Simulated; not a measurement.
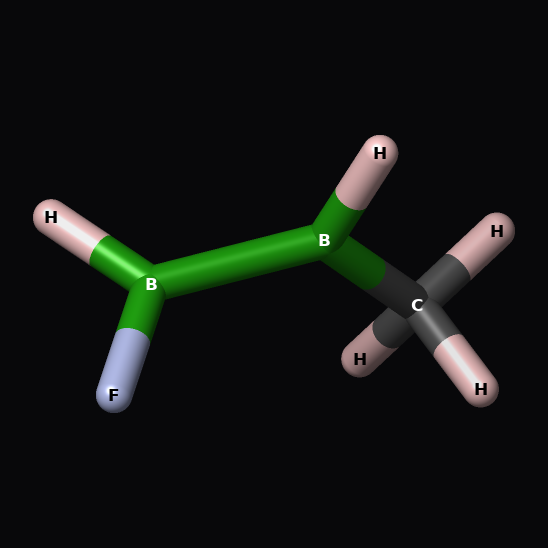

Stick drawing of a structure.

The geometry was computed by an optimisation with PBE0-D4/def2-TZVP. No frequency run is at hand to confirm it as a minimum.

Description:

The molecule is CH₅B₂F. As SMILES it reads `CBBF`. It has no ring. Among its groups: B–H bond. This geometry has C1 symmetry. Coordination: 1 C tetrahedral; 2 B trigonal planar.

Cost: the PBE0-D4/def2-TZVP relaxation behind this (9 atoms in its input) took 33 s (wall time) on 2 threads of Arm Neoverse V1. The host was shared, and the program was a development build.
